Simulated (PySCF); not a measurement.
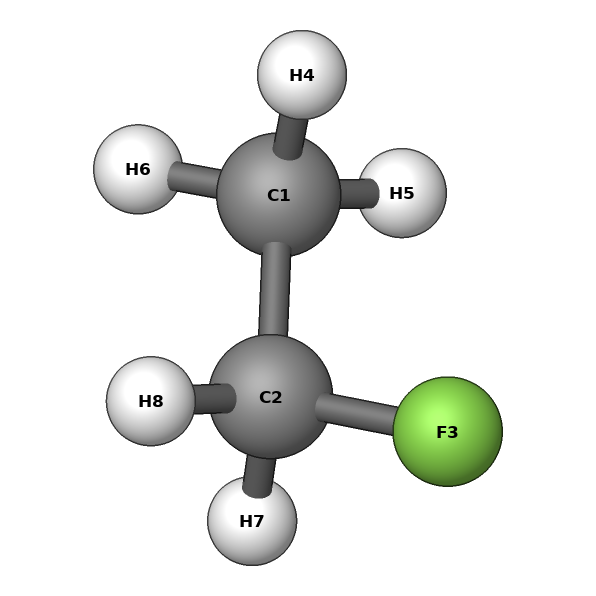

The questions are on Hirshfeld charges. The geometry was computed by an optimisation with GFN2-xTB. No frequency run is at hand to confirm it as a minimum. Properties computed with PBE0/pcSseg-1, gas phase (PySCF 2.14.0).

Give the Hirshfeld charges atom by atom.

```csv
atom,value (e)
C1,−0.12
C2,0.03
F3,−0.13
H4,0.05
H5,0.05
H6,0.05
H7,0.04
H8,0.04
```

The PBE0/pcSseg-1 NMR shielding run behind this (8 atoms in its input) needed 2.9 s of wall time on one thread of Arm Neoverse V2, with a peak memory of 0.35 GiB. The host was shared with other jobs.
